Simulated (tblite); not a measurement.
**C$_{6}$H$_{10}$N: geometry relaxation (part 1 of 2)**

The run: geometry relaxation of C$_{6}$H$_{10}$N, multiplicity 2. Method and program: GFN2-xTB geometry optimisation, gas phase (tblite 0.8.0).

It belongs to a series of runs on one base structure; here: H removed from sp2 C.

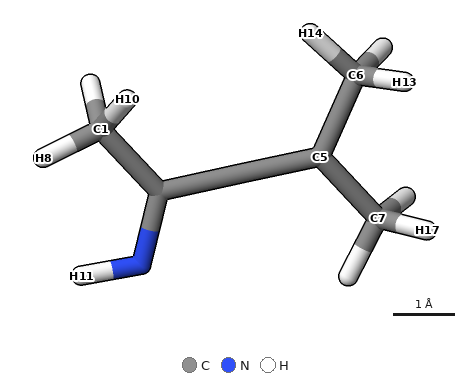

*The starting structure (stick view, seen at a tilt; atoms are numbered from 1 in the order of the input).*

Bond lengths as drawn: C–C 1.31 to 1.50 Å, C–H 1.09 to 1.11 Å, C–N 1.28 Å and H–N 1.01 Å.

The input
```
{"job": {"kind": "relax", "xc": "GFN2-xTB", "basis": "xTB"}, "charge": 0, "multiplicity": 2}
C      2.500600    -0.843700    -0.315300
C      1.620300     0.355000    -0.115700
N      2.023400     1.571700    -0.030400
C      0.200100     0.228700     0.000200
C     -1.098300     0.115400     0.121900
C     -1.810900    -1.205700     0.068400
C     -1.978400     1.323600     0.285000
H      3.550600    -0.573800    -0.174400
H      2.352000    -1.223300    -1.328700
H      2.220000    -1.626600     0.403100
H      3.029100     1.628900    -0.132900
H     -2.517500    -1.234200    -0.761900
H     -2.363100    -1.371100     1.011500
H     -1.099700    -2.036800    -0.060200
H     -2.697200     1.400200    -0.535300
H     -1.401200     2.250200     0.323900
H     -2.536700     1.253600     1.230900
```

The first line tells a small driver script what to run in tblite; the rest is the geometry in Å.

Hardware: 1 CPU thread, shared host.

Command:
```bash
OMP_NUM_THREADS=1 python <driver script> task.json out
```

Output
```
step      E/eV     max force
  0    -563.88834    1.785
  1    -563.94290    0.955
  2    -563.95794    0.482
  3    -563.97053    0.436
  4    -563.98610    0.158
  5    -563.98802    0.133
  6    -563.99302    0.104
  7    -563.99431    0.130
  8    -563.99653    0.114
  9    -563.99900    0.111
 10    -564.00074    0.109
 11    -564.00215    0.092
 12    -564.00367    0.105
 13    -564.00501    0.082
 14    -564.00588    0.060
 15    -564.00645    0.062
 16    -564.00706    0.064
 17    -564.00780    0.078
 18    -564.00861    0.077
 19    -564.00941    0.063
 20    -564.01023    0.070
 21    -564.01117    0.098
 22    -564.01225    0.117
 23    -564.01356    0.117
 24    -564.01552    0.107
 25    -564.01910    0.199
 26    -564.02556    0.310
 27    -564.03569    0.395
 28    -564.05380    0.481
 29    -564.07599    0.381
 30    -564.09120    0.285
 31    -564.09684    0.282
 32    -564.09917    0.362
 33    -564.10928    0.248
 34    -564.11359    0.214
 35    -564.12430    0.202
 36    -564.12845    0.255
 37    -564.13294    0.095
 38    -564.13408    0.076
 39    -564.13485    0.082
 40    -564.13574    0.085
 41    -564.13654    0.084
 42    -564.13728    0.073
 43    -564.13795    0.063
 44    -564.13861    0.071
 45    -564.13927    0.077
 46    -564.13987    0.065
 47    -564.14031    0.048
 48    -564.14061    0.038
 49    -564.14085    0.039
 50    -564.14111    0.037
 51    -564.14141    0.041
 52    -564.14174    0.039
 53    -564.14205    0.040
 54    -564.14239    0.048
 55    -564.14286    0.051
 56    -564.14359    0.084
 57    -564.14471    0.114
 58    -564.14640    0.139
 59    -564.14886    0.176
 60    -564.15225    0.172
 61    -564.15637    0.166
 62    -564.16058    0.145
 63    -564.16504    0.156
 64    -564.17100    0.248
 65    -564.17038    0.711
 66    -564.18709    0.316
 67    -564.19827    0.328
 68    -564.22944    0.596
 69    -564.25890    0.489
 70    -564.27822    0.487
 71    -564.32457    0.419
 72    -564.29345    1.904
 73    -564.35813    0.392
 74    -564.37593    0.351
 75    -564.43873    0.364
 76    -564.47107    0.511
 77    -564.49134    0.271
 78    -564.50923    0.203
 79    -564.52095    0.239
 80    -564.52366    0.426
 81    -564.53326    0.235
 82    -564.53738    0.299
 83    -564.54112    0.241
 84    -564.54366    0.208
 85    -564.54683    0.294
 86    -564.55018    0.249
 87    -564.55326    0.339
 88    -564.55583    0.137
 89    -564.55799    0.119
 90    -564.55952    0.069
 91    -564.56015    0.061
 92    -564.56082    0.050
 93    -564.56143    0.059
 94    -564.56192    0.045
 95    -564.56223    0.035
 96    -564.56247    0.035
 97    -564.56272    0.034
 98    -564.56302    0.041
 99    -564.56340    0.058
100    -564.56386    0.053
101    -564.56432    0.053
102    -564.56476    0.046
103    -564.56515    0.057
104    -564.56549    0.040
105    -564.56573    0.041
106    -564.56593    0.034
107    -564.56609    0.031
108    -564.56624    0.027
109    -564.56638    0.025
110    -564.56651    0.023
111    -564.56664    0.032
112    -564.56680    0.032
113    -564.56694    0.028
114    -564.56704    0.020
115    -564.56712    0.016
116    -564.56718    0.018
117    -564.56723    0.014
118    -564.56727    0.014
119    -564.56730    0.014
120    -564.56733    0.012
121    -564.56737    0.016
122    -564.56741    0.014
123    -564.56745    0.012
124    -564.56748    0.013
125    -564.56752    0.014
126    -564.56756    0.016
127    -564.56760    0.012
128    -564.56761    0.009
```

Trajectory as extended XYZ (Å, eV, eV/Å), 13 of the 129 frames kept, from step=0 to step=128
```
17
Properties=species:S:1:pos:R:3:forces:R:3 step=0 energy=-563.88834
C     2.5006   -0.8437   -0.3153   -0.1710  -0.3150   0.1470
C     1.6203    0.3550   -0.1157   -1.0750   1.3950   0.2920
N     2.0234    1.5717   -0.0304    0.0310  -0.9180  -0.1530
C     0.2001    0.2287    0.0002    0.1970  -0.6150  -0.0370
C    -1.0983    0.1154    0.1219    0.9640   0.2730  -0.2530
C    -1.8109   -1.2057    0.0684   -0.0700  -0.6630   0.3560
C    -1.9784    1.3236    0.2850   -0.3890   0.4070   0.3660
H     3.5506   -0.5738   -0.1744   -0.1560  -0.0640  -0.0470
H     2.3520   -1.2233   -1.3287    0.0530  -0.0510   0.1160
H     2.2200   -1.6266    0.4031    0.1300   0.1620  -0.2660
H     3.0291    1.6289   -0.1329    0.3850   0.3070   0.0400
H    -2.5175   -1.2342   -0.7619   -0.0030   0.0820   0.1000
H    -2.3631   -1.3711    1.0115    0.1640   0.0880  -0.4370
H    -1.0997   -2.0368   -0.0602   -0.2520   0.3410   0.0600
H    -2.6972    1.4002   -0.5353    0.0770  -0.1060   0.1100
H    -1.4012    2.2502    0.3239    0.0430  -0.2460  -0.0920
H    -2.5367    1.2536    1.2309    0.0710  -0.0760  -0.3000
17
Properties=species:S:1:pos:R:3:forces:R:3 step=11 energy=-564.00215
C     2.4724   -0.8233   -0.3077   -0.0130  -0.0200   0.0000
C     1.6037    0.4046   -0.1076    0.0170   0.0580   0.0040
N     2.0426    1.5936   -0.0395   -0.0310   0.0790   0.0270
C     0.2271    0.1248   -0.0100   -0.0040   0.0130  -0.0030
C    -1.0661    0.1011    0.1101    0.0420   0.0090  -0.0160
C    -1.8209   -1.2076    0.0748   -0.0080  -0.0340  -0.0010
C    -1.9527    1.3122    0.2875   -0.0250   0.0340   0.0110
H     3.5250   -0.5725   -0.1773   -0.0330  -0.0600  -0.0350
H     2.3083   -1.2086   -1.3135    0.0560   0.0000  -0.0140
H     2.1860   -1.6010    0.3967    0.0490  -0.0150   0.0340
H     3.0573    1.6666   -0.1194   -0.0400   0.0130  -0.0010
H    -2.5308   -1.2071   -0.7494   -0.0350   0.0100  -0.0190
H    -2.3735   -1.3462    1.0016   -0.0260   0.0040   0.0240
H    -1.1294   -2.0340   -0.0543   -0.0300  -0.0870  -0.0010
H    -2.6692    1.3641   -0.5298    0.0050   0.0000  -0.0590
H    -1.3717    2.2272    0.3138    0.0700   0.0040  -0.0120
H    -2.5152    1.2181    1.2141    0.0060  -0.0080   0.0610
17
Properties=species:S:1:pos:R:3:forces:R:3 step=21 energy=-564.01117
C     2.4791   -0.8110   -0.3097   -0.0040   0.0140   0.0040
C     1.6071    0.4174   -0.1050   -0.0030  -0.0340  -0.0120
N     2.0188    1.6149   -0.0259   -0.0290   0.0280   0.0090
C     0.2355    0.0982   -0.0144    0.0060  -0.0570   0.0010
C    -1.0580    0.0711    0.1046    0.0310   0.0160  -0.0060
C    -1.8447   -1.2196    0.0748   -0.0150  -0.0150   0.0080
C    -1.9230    1.2997    0.2825   -0.0250   0.0600   0.0060
H     3.5357   -0.5809   -0.1957    0.0350   0.0610  -0.0040
H     2.3051   -1.2052   -1.3090    0.0100  -0.0010  -0.0490
H     2.1973   -1.5812    0.4038    0.0230  -0.0340   0.0440
H     3.0308    1.7261   -0.1053   -0.0750  -0.0630   0.0090
H    -2.5600   -1.1945   -0.7458   -0.0140   0.0020   0.0060
H    -2.3984   -1.3310    1.0057   -0.0240  -0.0010   0.0010
H    -1.1952   -2.0813   -0.0516    0.0230   0.0200  -0.0060
H    -2.6382    1.3688   -0.5350    0.0030  -0.0090  -0.0390
H    -1.3153    2.1973    0.3033    0.0430   0.0260  -0.0010
H    -2.4836    1.2231    1.2125    0.0150  -0.0130   0.0300
17
Properties=species:S:1:pos:R:3:forces:R:3 step=32 energy=-564.09917
C     2.6376   -0.6983   -0.3411   -0.0370   0.0070   0.0720
C     1.4943    0.2604   -0.0853    0.0240   0.1760  -0.0220
N     1.5734    1.5195    0.0906    0.1710  -0.1570   0.0090
C     0.2087   -0.3733   -0.0411   -0.1310   0.3310   0.0650
C    -1.0748   -0.1157    0.0834    0.1810   0.0060   0.0080
C    -2.0879   -1.2357    0.1000    0.0590   0.0360  -0.0220
C    -1.6297    1.2919    0.2275   -0.0460   0.0520   0.0350
H     3.6280   -0.2475   -0.3586   -0.1270   0.2870   0.0560
H     2.4742   -1.1889   -1.2916   -0.0630  -0.1310  -0.2320
H     2.6281   -1.4633    0.4282   -0.0140  -0.1280   0.1180
H     2.5245    1.9052    0.0578   -0.2270  -0.2020  -0.0100
H    -2.8149   -1.1199   -0.7059    0.0870   0.0790   0.0290
H    -2.6444   -1.2600    1.0398    0.1190   0.1030  -0.0540
H    -1.5768   -2.1884   -0.0276   -0.0830   0.0130   0.0210
H    -2.3383    1.5080   -0.5720    0.0300  -0.1130  -0.0430
H    -0.8427    2.0465    0.2128    0.0320  -0.2830  -0.0320
H    -2.1664    1.3715    1.1733    0.0240  -0.0760   0.0020
17
Properties=species:S:1:pos:R:3:forces:R:3 step=43 energy=-564.13795
C     2.6409   -0.6771   -0.3499    0.0140  -0.0330  -0.0130
C     1.4745    0.2396   -0.0812   -0.0210  -0.0120   0.0140
N     1.5328    1.4929    0.1206    0.0290   0.0290   0.0250
C     0.2064   -0.4074   -0.0309   -0.0250  -0.0150   0.0080
C    -1.0705   -0.1467    0.0856   -0.0330   0.0020  -0.0060
C    -2.1126   -1.2267    0.1052   -0.0150   0.0130  -0.0150
C    -1.5955    1.2680    0.2148    0.0090  -0.0240   0.0150
H     3.5808   -0.1287   -0.3730    0.0060   0.0070   0.0010
H     2.4961   -1.1869   -1.3010    0.0050   0.0130  -0.0240
H     2.6845   -1.4389    0.4283    0.0280   0.0280  -0.0040
H     2.4740    1.8808    0.0801    0.0480   0.0030   0.0080
H    -2.8289   -1.0665   -0.6992   -0.0200   0.0150  -0.0080
H    -2.6579   -1.1991    1.0481    0.0080  -0.0270  -0.0060
H    -1.6584   -2.2058   -0.0220   -0.0230  -0.0010   0.0460
H    -2.2937    1.4853   -0.5928    0.0390  -0.0160   0.0130
H    -0.7604    1.9606    0.1932   -0.0220   0.0340  -0.0480
H    -2.1190    1.3686    1.1642   -0.0250  -0.0170  -0.0060
17
Properties=species:S:1:pos:R:3:forces:R:3 step=53 energy=-564.14205
C     2.6501   -0.6694   -0.3612   -0.0120  -0.0090  -0.0100
C     1.4760    0.2326   -0.0703   -0.0220  -0.0070   0.0230
N     1.5504    1.4829    0.1522    0.0060   0.0150   0.0090
C     0.2057   -0.4120   -0.0179    0.0100  -0.0100   0.0160
C    -1.0727   -0.1527    0.0914   -0.0280  -0.0240  -0.0160
C    -2.1278   -1.2229    0.1114    0.0000  -0.0150   0.0020
C    -1.5970    1.2636    0.2047   -0.0030  -0.0120  -0.0050
H     3.5753   -0.0966   -0.3897    0.0280  -0.0170  -0.0220
H     2.5076   -1.1766   -1.3133   -0.0090   0.0020  -0.0230
H     2.7247   -1.4301    0.4148   -0.0020   0.0020   0.0000
H     2.4991    1.8545    0.0992   -0.0160   0.0080   0.0350
H    -2.8437   -1.0574   -0.6937    0.0260   0.0190   0.0030
H    -2.6778   -1.1936    1.0518    0.0250   0.0270   0.0050
H    -1.6914   -2.2113   -0.0072    0.0190   0.0200   0.0090
H    -2.2914    1.4683   -0.6082   -0.0070  -0.0050   0.0010
H    -0.7697    1.9653    0.1745    0.0050  -0.0050  -0.0140
H    -2.1244    1.3672    1.1516   -0.0190   0.0120  -0.0130
17
Properties=species:S:1:pos:R:3:forces:R:3 step=64 energy=-564.17100
C     2.6676   -0.6512   -0.4769   -0.1360   0.0870  -0.0550
C     1.5284    0.1887    0.0583   -0.0860   0.0030   0.0820
N     1.6209    1.3799    0.5046    0.0710   0.0020   0.0640
C     0.2377   -0.4049    0.1157    0.0530   0.1050  -0.0990
C    -1.0401   -0.1401    0.1287   -0.1150  -0.2040  -0.0810
C    -2.1212   -1.1833    0.1831   -0.0600  -0.1490   0.0730
C    -1.6472    1.2439    0.0654    0.0740   0.0260  -0.0480
H     3.5636   -0.0529   -0.6223    0.0030   0.1080  -0.0090
H     2.3874   -1.1075   -1.4205   -0.0600  -0.0440  -0.1190
H     2.9079   -1.4516    0.2177   -0.0850  -0.0470   0.1230
H     2.5553    1.7821    0.4502    0.0380  -0.0360   0.0410
H    -2.8152   -1.0187   -0.6440    0.0590  -0.0860   0.0740
H    -2.6782   -1.0740    1.1120   -0.0560  -0.0100   0.0300
H    -1.7417   -2.1994    0.1326    0.1090   0.0190  -0.0300
H    -2.3323    1.3089   -0.7767    0.0190   0.0390  -0.0780
H    -0.8770    1.9977   -0.0155    0.1010   0.1050   0.0260
H    -2.2227    1.3945    0.9777    0.0710   0.0830   0.0040
```

Cost: the GFN2-xTB geometry optimisation behind this (17 atoms in its input) took 0.56 s on one thread of Arm Neoverse V2, with a peak memory of 0.18 GiB. The machine was shared, so the time is rough.
